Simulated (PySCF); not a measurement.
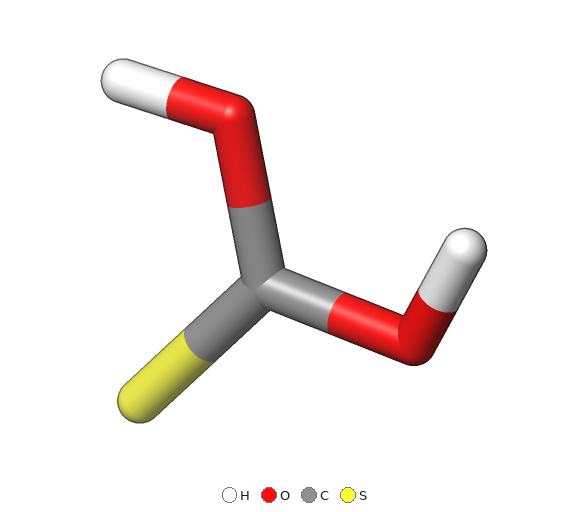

The geometry was computed by an optimisation with PBE0-D4/def2-TZVP. No frequency run is at hand to confirm it as a minimum. Method: RHF-CCSD(T), frozen core/def2-TZVPP, density fitting (PySCF 2.14.0).

What does the calculation give?

The species is CH₂O₂S.
- T1 diagnostic: 0.016

The CCSD(T)/def2-TZVPP run behind this (6 atoms in its input) took 86 s of wall time on 4 threads of Intel Xeon at 2.6 GHz. The host was shared, so the time is rough.
